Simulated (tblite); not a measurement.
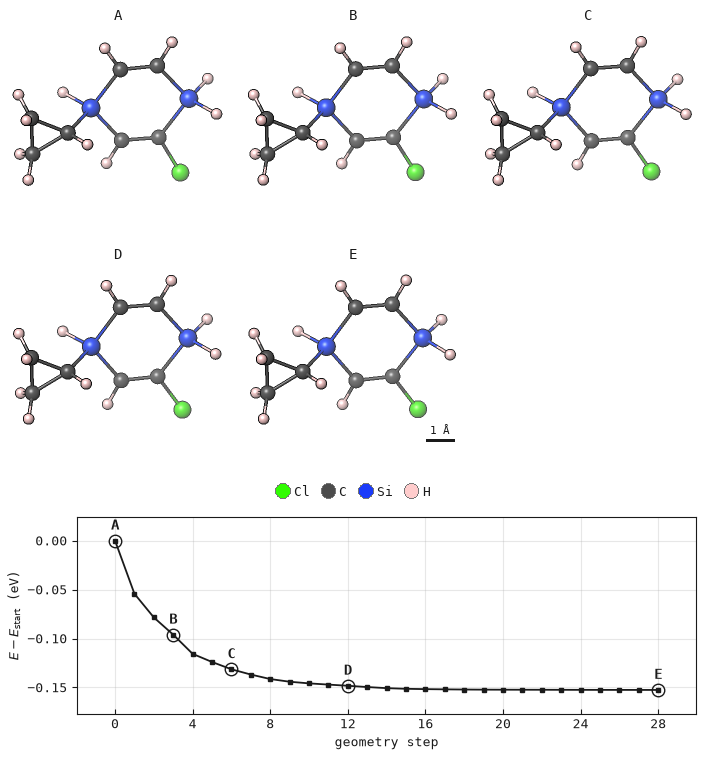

Frames of a relaxation of C7H11ClSi2, marked on the history of the run. A ball-and-stick model, seen at a tilt.

The calculation used GFN2-xTB geometry optimisation, gas phase in tblite. 

**Describe the path.**

After 28 geometry steps the energy has fallen by 0.153 eV. The atom that moves furthest after the best rigid fit is the Cl atom (0.13 Å). By element the largest moves are Cl 0.13 Å, H 0.09 Å, C 0.06 Å, Si 0.04 Å. Among the contacts that change: C–Si 1.845 → 1.881 Å, C–C 1.358 → 1.325 Å, C–Si 1.906 → 1.889 Å, H–Si 1.483 → 1.469 Å. Bond angles that change, for instance: Cl–C–Si 118.5° → 112.5°, Si–C–H 112.6° → 117.6°, C–C–Si 127.5° → 122.8°. Cost: 0.62 s on 1 thread of Arm Neoverse N1 (shared host). From step 0 to 3: a C atom moves most (0.02 Å), energy −0.096 eV. From step 3 to 6: H atoms move most (0.05 Å), energy −0.035 eV. From step 6 to 12: the Cl atom moves most (0.05 Å), energy −0.017 eV. From step 12 to 28: an H atom moves most (0.03 Å), energy −0.004 eV.

```tsv
step	E − E(0), eV
0	0.0000
1	-0.0543
2	-0.0785
3	-0.0961
4	-0.1157
5	-0.1240
6	-0.1314
7	-0.1368
8	-0.1414
9	-0.1441
10	-0.1458
11	-0.1471
12	-0.1483
13	-0.1496
14	-0.1507
15	-0.1514
16	-0.1517
17	-0.1519
18	-0.1521
19	-0.1522
20	-0.1523
21	-0.1523
22	-0.1524
23	-0.1524
24	-0.1524
25	-0.1525
26	-0.1525
27	-0.1525
28	-0.1525
```
